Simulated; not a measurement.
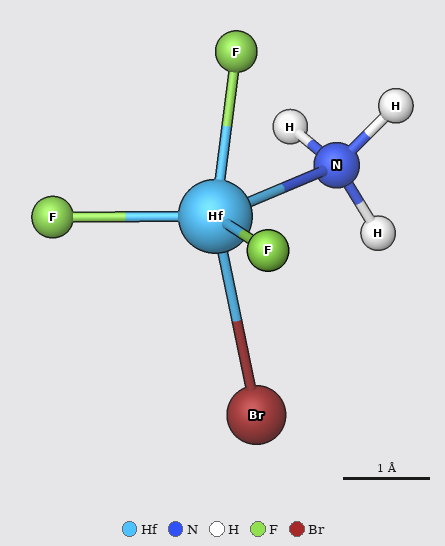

Fig. 1: The starting structure (ball-and-stick view, seen at a tilt). Sticks mark near contacts.

Molecular dynamics, with input and output: HfNH$_{3}$BrF$_{3}$ (part 1 of 3)

HfNH$_{3}$BrF$_{3}$, computed with RKS B3LYP-D4/def2-SVP.

It belongs to a series of runs on one base structure; here: dynamics from the highest image of the converged band.

Log:
```
Engine: dft, aarch64-unknown-linux-gnu
Functional definition: B3LYP
  parameter a0 = 0.2
  parameter ax = 0.72
  parameter ac = 0.81
  exchange = (1 - a0 - ax)*slater_x + ax*b88_x + a0*exact_x
  correlation = (1 - ac)*vwn_rpa_c + ac*lyp_c
1403 factors; integrals over basis functions are off by at most 3.9e-4 eV
mean field evaluation 1: about -81027.6118 eV, gradient 7.6e1 eV
mean field evaluation 2: about -80990.9642 eV, gradient 1.7e2 eV
mean field evaluation 4: about -81037.6239 eV, gradient 8.1e0 eV
mean field evaluation 8: about -81037.7804 eV, gradient 4.3e-1 eV
mean field evaluation 16: about -81037.7807 eV, gradient 1.5e-4 eV
mean field -81037.78069224 eV, -2978.0835110594 hartree, gradient 1.2e-5 eV, S^2 0.000000; 0 other end points of the search recorded, 0 dependent functions left out
the calculation of the forces begins
reference -81037.78102150 eV, -2978.0835231594 hartree; 42, 42 occupied and 93, 93 virtual orbitals, 1403 factors
md step     0: t =     0.00 fs  T =   100.0 K  F+E_penalty+E_count = -81038.09305163 eV  E_kin = 0.090482 eV  conserved = -81038.00256963 eV  (29 SCF iters)
these checks for a lower state are left out or cut short: starts, cluster_reference, orbital_swaps, neighbouring_geometries, increment
1403 factors; integrals over basis functions are off by at most 4.0e-4 eV
mean field -81037.77990675 eV, -2978.0834821929 hartree, gradient 8.4e-6 eV, S^2 0.000000; 0 other end points of the search recorded, 0 dependent functions left out
the calculation of the forces begins
reference -81037.78023607 eV, -2978.0834942952 hartree; 42, 42 occupied and 93, 93 virtual orbitals, 1403 factors
md step     1: t =     0.50 fs  T =    99.0 K  F+E_penalty+E_count = -81038.09214233 eV  E_kin = 0.089592 eV  conserved = -81038.00255002 eV  (33 SCF iters, 3 dispersion substeps)
[... from here on the SCF iterations and repeated set-up lines of each step are left out, up to the last step ...]
md step     2: t =     1.00 fs  T =    96.5 K  F+E_penalty+E_count = -81038.08978137 eV  E_kin = 0.087279 eV  conserved = -81038.00250248 eV  (33 SCF iters, 3 dispersion substeps)
md step     3: t =     1.50 fs  T =    93.1 K  F+E_penalty+E_count = -81038.08670825 eV  E_kin = 0.084262 eV  conserved = -81038.00244606 eV  (33 SCF iters, 3 dispersion substeps)
md step     4: t =     2.00 fs  T =    90.0 K  F+E_penalty+E_count = -81038.08380605 eV  E_kin = 0.081405 eV  conserved = -81038.00240122 eV  (33 SCF iters, 3 dispersion substeps)
md step     5: t =     2.50 fs  T =    87.7 K  F+E_penalty+E_count = -81038.08177898 eV  E_kin = 0.079396 eV  conserved = -81038.00238296 eV  (33 SCF iters, 3 dispersion substeps)
md step     6: t =     3.00 fs  T =    86.8 K  F+E_penalty+E_count = -81038.08091424 eV  E_kin = 0.078518 eV  conserved = -81038.00239651 eV  (33 SCF iters, 3 dispersion substeps)
md step     7: t =     3.50 fs  T =    86.8 K  F+E_penalty+E_count = -81038.08099920 eV  E_kin = 0.078563 eV  conserved = -81038.00243595 eV  (33 SCF iters, 3 dispersion substeps)
md step     8: t =     4.00 fs  T =    87.2 K  F+E_penalty+E_count = -81038.08141590 eV  E_kin = 0.078930 eV  conserved = -81038.00248579 eV  (33 SCF iters, 3 dispersion substeps)
md step     9: t =     4.50 fs  T =    87.2 K  F+E_penalty+E_count = -81038.08138569 eV  E_kin = 0.078860 eV  conserved = -81038.00252588 eV  (33 SCF iters, 3 dispersion substeps)
md step    10: t =     5.00 fs  T =    85.9 K  F+E_penalty+E_count = -81038.08028681 eV  E_kin = 0.077749 eV  conserved = -81038.00253830 eV  (33 SCF iters, 3 dispersion substeps)
md step    11: t =     5.50 fs  T =    83.3 K  F+E_penalty+E_count = -81038.07793198 eV  E_kin = 0.075417 eV  conserved = -81038.00251536 eV  (33 SCF iters, 3 dispersion substeps)
md step    12: t =     6.00 fs  T =    79.8 K  F+E_penalty+E_count = -81038.07468361 eV  E_kin = 0.072219 eV  conserved = -81038.00246462 eV  (34 SCF iters, 3 dispersion substeps)
md step    13: t =     6.50 fs  T =    76.2 K  F+E_penalty+E_count = -81038.07133171 eV  E_kin = 0.068924 eV  conserved = -81038.00240764 eV  (34 SCF iters, 3 dispersion substeps)
md step    14: t =     7.00 fs  T =    73.4 K  F+E_penalty+E_count = -81038.06875944 eV  E_kin = 0.066389 eV  conserved = -81038.00237056 eV  (34 SCF iters, 3 dispersion substeps)
md step    15: t =     7.50 fs  T =    72.0 K  F+E_penalty+E_count = -81038.06753913 eV  E_kin = 0.065168 eV  conserved = -81038.00237143 eV  (33 SCF iters, 3 dispersion substeps)
md step    16: t =     8.00 fs  T =    72.1 K  F+E_penalty+E_count = -81038.06765721 eV  E_kin = 0.065247 eV  conserved = -81038.00241019 eV  (34 SCF iters, 3 dispersion substeps)
md step    17: t =     8.50 fs  T =    73.0 K  F+E_penalty+E_count = -81038.06851457 eV  E_kin = 0.066046 eV  conserved = -81038.00246885 eV  (29 SCF iters, 3 dispersion substeps)
md step    18: t =     9.00 fs  T =    73.7 K  F+E_penalty+E_count = -81038.06920167 eV  E_kin = 0.066681 eV  conserved = -81038.00252106 eV  (34 SCF iters, 3 dispersion substeps)
md step    19: t =     9.50 fs  T =    73.3 K  F+E_penalty+E_count = -81038.06890368 eV  E_kin = 0.066358 eV  conserved = -81038.00254520 eV  (34 SCF iters, 3 dispersion substeps)
md step    20: t =    10.00 fs  T =    71.5 K  F+E_penalty+E_count = -81038.06723759 eV  E_kin = 0.064704 eV  conserved = -81038.00253317 eV  (34 SCF iters, 3 dispersion substeps)
md step    21: t =    10.50 fs  T =    68.4 K  F+E_penalty+E_count = -81038.06438226 eV  E_kin = 0.061890 eV  conserved = -81038.00249197 eV  (24 SCF iters, 3 dispersion substeps)
md step    22: t =    11.00 fs  T =    64.7 K  F+E_penalty+E_count = -81038.06097473 eV  E_kin = 0.058536 eV  conserved = -81038.00243873 eV  (24 SCF iters, 3 dispersion substeps)
md step    23: t =    11.50 fs  T =    61.3 K  F+E_penalty+E_count = -81038.05784519 eV  E_kin = 0.055452 eV  conserved = -81038.00239322 eV  (24 SCF iters, 3 dispersion substeps)
md step    24: t =    12.00 fs  T =    58.9 K  F+E_penalty+E_count = -81038.05570647 eV  E_kin = 0.053335 eV  conserved = -81038.00237103 eV  (24 SCF iters, 3 dispersion substeps)
md step    25: t =    12.50 fs  T =    58.1 K  F+E_penalty+E_count = -81038.05490722 eV  E_kin = 0.052528 eV  conserved = -81038.00237902 eV  (24 SCF iters, 3 dispersion substeps)
md step    26: t =    13.00 fs  T =    58.5 K  F+E_penalty+E_count = -81038.05532294 eV  E_kin = 0.052909 eV  conserved = -81038.00241353 eV  (24 SCF iters, 3 dispersion substeps)
md step    27: t =    13.50 fs  T =    59.6 K  F+E_penalty+E_count = -81038.05641431 eV  E_kin = 0.053953 eV  conserved = -81038.00246142 eV  (24 SCF iters, 3 dispersion substeps)
md step    28: t =    14.00 fs  T =    60.7 K  F+E_penalty+E_count = -81038.05743596 eV  E_kin = 0.054932 eV  conserved = -81038.00250388 eV  (24 SCF iters, 3 dispersion substeps)
md step    29: t =    14.50 fs  T =    61.0 K  F+E_penalty+E_count = -81038.05773263 eV  E_kin = 0.055210 eV  conserved = -81038.00252280 eV  (24 SCF iters, 3 dispersion substeps)
md step    30: t =    15.00 fs  T =    60.2 K  F+E_penalty+E_count = -81038.05702053 eV  E_kin = 0.054512 eV  conserved = -81038.00250830 eV  (24 SCF iters, 3 dispersion substeps)
md step    31: t =    15.50 fs  T =    58.7 K  F+E_penalty+E_count = -81038.05553638 eV  E_kin = 0.053072 eV  conserved = -81038.00246448 eV  (24 SCF iters, 3 dispersion substeps)
md step    32: t =    16.00 fs  T =    57.0 K  F+E_penalty+E_count = -81038.05396834 eV  E_kin = 0.051559 eV  conserved = -81038.00240961 eV  (24 SCF iters, 3 dispersion substeps)
md step    33: t =    16.50 fs  T =    56.1 K  F+E_penalty+E_count = -81038.05316989 eV  E_kin = 0.050801 eV  conserved = -81038.00236887 eV  (24 SCF iters, 3 dispersion substeps)
md step    34: t =    17.00 fs  T =    56.8 K  F+E_penalty+E_count = -81038.05377027 eV  E_kin = 0.051408 eV  conserved = -81038.00236239 eV  (25 SCF iters, 3 dispersion substeps)
md step    35: t =    17.50 fs  T =    59.1 K  F+E_penalty+E_count = -81038.05586749 eV  E_kin = 0.053473 eV  conserved = -81038.00239447 eV  (24 SCF iters, 3 dispersion substeps)
md step    36: t =    18.00 fs  T =    62.5 K  F+E_penalty+E_count = -81038.05896327 eV  E_kin = 0.056512 eV  conserved = -81038.00245127 eV  (34 SCF iters, 3 dispersion substeps)
md step    37: t =    18.50 fs  T =    65.9 K  F+E_penalty+E_count = -81038.06217458 eV  E_kin = 0.059666 eV  conserved = -81038.00250835 eV  (34 SCF iters, 3 dispersion substeps)
md step    38: t =    19.00 fs  T =    68.6 K  F+E_penalty+E_count = -81038.06460993 eV  E_kin = 0.062067 eV  conserved = -81038.00254281 eV  (34 SCF iters, 3 dispersion substeps)
md step    39: t =    19.50 fs  T =    69.8 K  F+E_penalty+E_count = -81038.06572496 eV  E_kin = 0.063182 eV  conserved = -81038.00254321 eV  (30 SCF iters, 3 dispersion substeps)
md step    40: t =    20.00 fs  T =    69.6 K  F+E_penalty+E_count = -81038.06550477 eV  E_kin = 0.062992 eV  conserved = -81038.00251264 eV  (34 SCF iters, 3 dispersion substeps)
md step    41: t =    20.50 fs  T =    68.5 K  F+E_penalty+E_count = -81038.06442076 eV  E_kin = 0.061955 eV  conserved = -81038.00246537 eV  (34 SCF iters, 3 dispersion substeps)
md step    42: t =    21.00 fs  T =    67.2 K  F+E_penalty+E_count = -81038.06321008 eV  E_kin = 0.060790 eV  conserved = -81038.00242024 eV  (34 SCF iters, 3 dispersion substeps)
md step    43: t =    21.50 fs  T =    66.5 K  F+E_penalty+E_count = -81038.06258059 eV  E_kin = 0.060187 eV  conserved = -81038.00239366 eV  (34 SCF iters, 3 dispersion substeps)
md step    44: t =    22.00 fs  T =    66.9 K  F+E_penalty+E_count = -81038.06294976 eV  E_kin = 0.060555 eV  conserved = -81038.00239484 eV  (33 SCF iters, 3 dispersion substeps)
md step    45: t =    22.50 fs  T =    68.4 K  F+E_penalty+E_count = -81038.06429883 eV  E_kin = 0.061876 eV  conserved = -81038.00242306 eV  (34 SCF iters, 3 dispersion substeps)
md step    46: t =    23.00 fs  T =    70.4 K  F+E_penalty+E_count = -81038.06618429 eV  E_kin = 0.063716 eV  conserved = -81038.00246786 eV  (34 SCF iters, 3 dispersion substeps)
md step    47: t =    23.50 fs  T =    72.3 K  F+E_penalty+E_count = -81038.06790408 eV  E_kin = 0.065392 eV  conserved = -81038.00251192 eV  (34 SCF iters, 3 dispersion substeps)
md step    48: t =    24.00 fs  T =    73.2 K  F+E_penalty+E_count = -81038.06876979 eV  E_kin = 0.066233 eV  conserved = -81038.00253713 eV  (34 SCF iters, 3 dispersion substeps)
md step    49: t =    24.50 fs  T =    72.8 K  F+E_penalty+E_count = -81038.06839154 eV  E_kin = 0.065860 eV  conserved = -81038.00253125 eV  (34 SCF iters, 3 dispersion substeps)
md step    50: t =    25.00 fs  T =    71.1 K  F+E_penalty+E_count = -81038.06686289 eV  E_kin = 0.064368 eV  conserved = -81038.00249471 eV  (34 SCF iters, 3 dispersion substeps)
md step    51: t =    25.50 fs  T =    68.9 K  F+E_penalty+E_count = -81038.06474886 eV  E_kin = 0.062306 eV  conserved = -81038.00244244 eV  (34 SCF iters, 3 dispersion substeps)
md step    52: t =    26.00 fs  T =    66.8 K  F+E_penalty+E_count = -81038.06285608 eV  E_kin = 0.060458 eV  conserved = -81038.00239780 eV  (34 SCF iters, 3 dispersion substeps)
md step    53: t =    26.50 fs  T =    65.7 K  F+E_penalty+E_count = -81038.06187338 eV  E_kin = 0.059492 eV  conserved = -81038.00238153 eV  (34 SCF iters, 3 dispersion substeps)
md step    54: t =    27.00 fs  T =    65.9 K  F+E_penalty+E_count = -81038.06205223 eV  E_kin = 0.059651 eV  conserved = -81038.00240136 eV  (33 SCF iters, 3 dispersion substeps)
md step    55: t =    27.50 fs  T =    67.0 K  F+E_penalty+E_count = -81038.06308840 eV  E_kin = 0.060641 eV  conserved = -81038.00244788 eV  (34 SCF iters, 3 dispersion substeps)
md step    56: t =    28.00 fs  T =    68.3 K  F+E_penalty+E_count = -81038.06426456 eV  E_kin = 0.061764 eV  conserved = -81038.00250013 eV  (34 SCF iters, 3 dispersion substeps)
md step    57: t =    28.50 fs  T =    68.8 K  F+E_penalty+E_count = -81038.06477240 eV  E_kin = 0.062236 eV  conserved = -81038.00253605 eV  (30 SCF iters, 3 dispersion substeps)
md step    58: t =    29.00 fs  T =    68.0 K  F+E_penalty+E_count = -81038.06405188 eV  E_kin = 0.061509 eV  conserved = -81038.00254266 eV  (34 SCF iters, 3 dispersion substeps)
md step    59: t =    29.50 fs  T =    65.7 K  F+E_penalty+E_count = -81038.06199628 eV  E_kin = 0.059476 eV  conserved = -81038.00251992 eV  (34 SCF iters, 3 dispersion substeps)
md step    60: t =    30.00 fs  T =    62.4 K  F+E_penalty+E_count = -81038.05895828 eV  E_kin = 0.056480 eV  conserved = -81038.00247860 eV  (34 SCF iters, 3 dispersion substeps)
md step    61: t =    30.50 fs  T =    58.7 K  F+E_penalty+E_count = -81038.05558390 eV  E_kin = 0.053149 eV  conserved = -81038.00243497 eV  (34 SCF iters, 3 dispersion substeps)
md step    62: t =    31.00 fs  T =    55.4 K  F+E_penalty+E_count = -81038.05255777 eV  E_kin = 0.050153 eV  conserved = -81038.00240482 eV  (34 SCF iters, 3 dispersion substeps)
md step    63: t =    31.50 fs  T =    53.0 K  F+E_penalty+E_count = -81038.05035530 eV  E_kin = 0.047957 eV  conserved = -81038.00239806 eV  (33 SCF iters, 3 dispersion substeps)
md step    64: t =    32.00 fs  T =    51.6 K  F+E_penalty+E_count = -81038.04908255 eV  E_kin = 0.046666 eV  conserved = -81038.00241653 eV  (33 SCF iters, 3 dispersion substeps)
md step    65: t =    32.50 fs  T =    50.8 K  F+E_penalty+E_count = -81038.04844942 eV  E_kin = 0.045997 eV  conserved = -81038.00245275 eV  (34 SCF iters, 3 dispersion substeps)
md step    66: t =    33.00 fs  T =    50.2 K  F+E_penalty+E_count = -81038.04788779 eV  E_kin = 0.045395 eV  conserved = -81038.00249248 eV  (34 SCF iters, 3 dispersion substeps)
md step    67: t =    33.50 fs  T =    48.9 K  F+E_penalty+E_count = -81038.04677970 eV  E_kin = 0.044261 eV  conserved = -81038.00251869 eV  (34 SCF iters, 3 dispersion substeps)
md step    68: t =    34.00 fs  T =    46.6 K  F+E_penalty+E_count = -81038.04472273 eV  E_kin = 0.042204 eV  conserved = -81038.00251846 eV  (34 SCF iters, 3 dispersion substeps)
md step    69: t =    34.50 fs  T =    43.4 K  F+E_penalty+E_count = -81038.04172842 eV  E_kin = 0.039239 eV  conserved = -81038.00248917 eV  (34 SCF iters, 3 dispersion substeps)
md step    70: t =    35.00 fs  T =    39.6 K  F+E_penalty+E_count = -81038.03825907 eV  E_kin = 0.035818 eV  conserved = -81038.00244116 eV  (34 SCF iters, 3 dispersion substeps)
md step    71: t =    35.50 fs  T =    36.1 K  F+E_penalty+E_count = -81038.03506447 eV  E_kin = 0.032670 eV  conserved = -81038.00239426 eV  (34 SCF iters, 3 dispersion substeps)
md step    72: t =    36.00 fs  T =    33.7 K  F+E_penalty+E_count = -81038.03287394 eV  E_kin = 0.030505 eV  conserved = -81038.00236891 eV  (34 SCF iters, 3 dispersion substeps)
md step    73: t =    36.50 fs  T =    32.8 K  F+E_penalty+E_count = -81038.03208208 eV  E_kin = 0.029706 eV  conserved = -81038.00237591 eV  (34 SCF iters, 3 dispersion substeps)
md step    74: t =    37.00 fs  T =    33.3 K  F+E_penalty+E_count = -81038.03258205 eV  E_kin = 0.030171 eV  conserved = -81038.00241121 eV  (34 SCF iters, 3 dispersion substeps)
md step    75: t =    37.50 fs  T =    34.7 K  F+E_penalty+E_count = -81038.03382653 eV  E_kin = 0.031368 eV  conserved = -81038.00245854 eV  (29 SCF iters, 3 dispersion substeps)
md step    76: t =    38.00 fs  T =    36.0 K  F+E_penalty+E_count = -81038.03507715 eV  E_kin = 0.032579 eV  conserved = -81038.00249795 eV  (24 SCF iters, 3 dispersion substeps)
md step    77: t =    38.50 fs  T =    36.7 K  F+E_penalty+E_count = -81038.03571347 eV  E_kin = 0.033199 eV  conserved = -81038.00251483 eV  (24 SCF iters, 3 dispersion substeps)
md step    78: t =    39.00 fs  T =    36.4 K  F+E_penalty+E_count = -81038.03546261 eV  E_kin = 0.032958 eV  conserved = -81038.00250507 eV  (24 SCF iters, 3 dispersion substeps)
md step    79: t =    39.50 fs  T =    35.4 K  F+E_penalty+E_count = -81038.03446838 eV  E_kin = 0.031993 eV  conserved = -81038.00247527 eV  (24 SCF iters, 3 dispersion substeps)
md step    80: t =    40.00 fs  T =    34.0 K  F+E_penalty+E_count = -81038.03319549 eV  E_kin = 0.030758 eV  conserved = -81038.00243769 eV  (24 SCF iters, 3 dispersion substeps)
md step    81: t =    40.50 fs  T =    33.0 K  F+E_penalty+E_count = -81038.03222976 eV  E_kin = 0.029823 eV  conserved = -81038.00240720 eV  (24 SCF iters, 3 dispersion substeps)
md step    82: t =    41.00 fs  T =    32.8 K  F+E_penalty+E_count = -81038.03204792 eV  E_kin = 0.029653 eV  conserved = -81038.00239512 eV  (23 SCF iters, 3 dispersion substeps)
md step    83: t =    41.50 fs  T =    33.6 K  F+E_penalty+E_count = -81038.03283920 eV  E_kin = 0.030433 eV  conserved = -81038.00240600 eV  (23 SCF iters, 3 dispersion substeps)
md step    84: t =    42.00 fs  T =    35.4 K  F+E_penalty+E_count = -81038.03443355 eV  E_kin = 0.031997 eV  conserved = -81038.00243608 eV  (25 SCF iters, 3 dispersion substeps)
md step    85: t =    42.50 fs  T =    37.5 K  F+E_penalty+E_count = -81038.03636197 eV  E_kin = 0.033888 eV  conserved = -81038.00247411 eV  (25 SCF iters, 3 dispersion substeps)
md step    86: t =    43.00 fs  T =    39.3 K  F+E_penalty+E_count = -81038.03803431 eV  E_kin = 0.035529 eV  conserved = -81038.00250487 eV  (25 SCF iters, 3 dispersion substeps)
md step    87: t =    43.50 fs  T =    40.3 K  F+E_penalty+E_count = -81038.03897694 eV  E_kin = 0.036462 eV  conserved = -81038.00251493 eV  (34 SCF iters, 3 dispersion substeps)
md step    88: t =    44.00 fs  T =    40.4 K  F+E_penalty+E_count = -81038.03904014 eV  E_kin = 0.036541 eV  conserved = -81038.00249871 eV  (34 SCF iters, 3 dispersion substeps)
md step    89: t =    44.50 fs  T =    39.8 K  F+E_penalty+E_count = -81038.03848127 eV  E_kin = 0.036019 eV  conserved = -81038.00246201 eV  (34 SCF iters, 3 dispersion substeps)
md step    90: t =    45.00 fs  T =    39.2 K  F+E_penalty+E_count = -81038.03787211 eV  E_kin = 0.035452 eV  conserved = -81038.00242047 eV  (34 SCF iters, 3 dispersion substeps)
md step    91: t =    45.50 fs  T =    39.2 K  F+E_penalty+E_count = -81038.03785712 eV  E_kin = 0.035465 eV  conserved = -81038.00239248 eV  (34 SCF iters, 3 dispersion substeps)
md step    92: t =    46.00 fs  T =    40.3 K  F+E_penalty+E_count = -81038.03887030 eV  E_kin = 0.036480 eV  conserved = -81038.00239043 eV  (34 SCF iters, 3 dispersion substeps)
md step    93: t =    46.50 fs  T =    42.6 K  F+E_penalty+E_count = -81038.04094545 eV  E_kin = 0.038531 eV  conserved = -81038.00241453 eV  (33 SCF iters, 3 dispersion substeps)
md step    94: t =    47.00 fs  T =    45.6 K  F+E_penalty+E_count = -81038.04370938 eV  E_kin = 0.041255 eV  conserved = -81038.00245397 eV  (34 SCF iters, 3 dispersion substeps)
md step    95: t =    47.50 fs  T =    48.7 K  F+E_penalty+E_count = -81038.04654834 eV  E_kin = 0.044056 eV  conserved = -81038.00249260 eV  (34 SCF iters, 3 dispersion substeps)
md step    96: t =    48.00 fs  T =    51.2 K  F+E_penalty+E_count = -81038.04885850 eV  E_kin = 0.046342 eV  conserved = -81038.00251624 eV  (30 SCF iters, 3 dispersion substeps)
md step    97: t =    48.50 fs  T =    52.8 K  F+E_penalty+E_count = -81038.05026696 eV  E_kin = 0.047749 eV  conserved = -81038.00251801 eV  (33 SCF iters, 3 dispersion substeps)
md step    98: t =    49.00 fs  T =    53.3 K  F+E_penalty+E_count = -81038.05074200 eV  E_kin = 0.048242 eV  conserved = -81038.00249960 eV  (33 SCF iters, 3 dispersion substeps)
md step    99: t =    49.50 fs  T =    53.2 K  F+E_penalty+E_count = -81038.05056852 eV  E_kin = 0.048099 eV  conserved = -81038.00246937 eV  (33 SCF iters, 3 dispersion substeps)
md step   100: t =    50.00 fs  T =    52.8 K  F+E_penalty+E_count = -81038.05021507 eV  E_kin = 0.047775 eV  conserved = -81038.00243993 eV  (33 SCF iters, 3 dispersion substeps)
md step   101: t =    50.50 fs  T =    52.7 K  F+E_penalty+E_count = -81038.05014268 eV  E_kin = 0.047720 eV  conserved = -81038.00242234 eV  (33 SCF iters, 3 dispersion substeps)
md step   102: t =    51.00 fs  T =    53.3 K  F+E_penalty+E_count = -81038.05062659 eV  E_kin = 0.048203 eV  conserved = -81038.00242357 eV  (33 SCF iters, 3 dispersion substeps)
md step   103: t =    51.50 fs  T =    54.4 K  F+E_penalty+E_count = -81038.05164619 eV  E_kin = 0.049202 eV  conserved = -81038.00244372 eV  (33 SCF iters, 3 dispersion substeps)
md step   104: t =    52.00 fs  T =    55.7 K  F+E_penalty+E_count = -81038.05288451 eV  E_kin = 0.050409 eV  conserved = -81038.00247557 eV  (34 SCF iters, 3 dispersion substeps)
md step   105: t =    52.50 fs  T =    56.7 K  F+E_penalty+E_count = -81038.05384291 eV  E_kin = 0.051336 eV  conserved = -81038.00250672 eV  (34 SCF iters, 3 dispersion substeps)
md step   106: t =    53.00 fs  T =    56.9 K  F+E_penalty+E_count = -81038.05403592 eV  E_kin = 0.051512 eV  conserved = -81038.00252402 eV  (34 SCF iters, 3 dispersion substeps)
md step   107: t =    53.50 fs  T =    56.0 K  F+E_penalty+E_count = -81038.05319598 eV  E_kin = 0.050677 eV  conserved = -81038.00251903 eV  (34 SCF iters, 3 dispersion substeps)
```

Cost: the B3LYP-D4/def2-SVP dynamics run behind this (9 atoms in its input) took 11 min on 4 threads of Arm Neoverse V1, with a peak memory of 0.39 GiB. Launch command: `dft run input.yaml --threads 4 --pin off --max-ram 5120MiB --backend cpu --events-out ev --progress --plain --runs-dir out`. The host was shared with other jobs. The program was a development build.
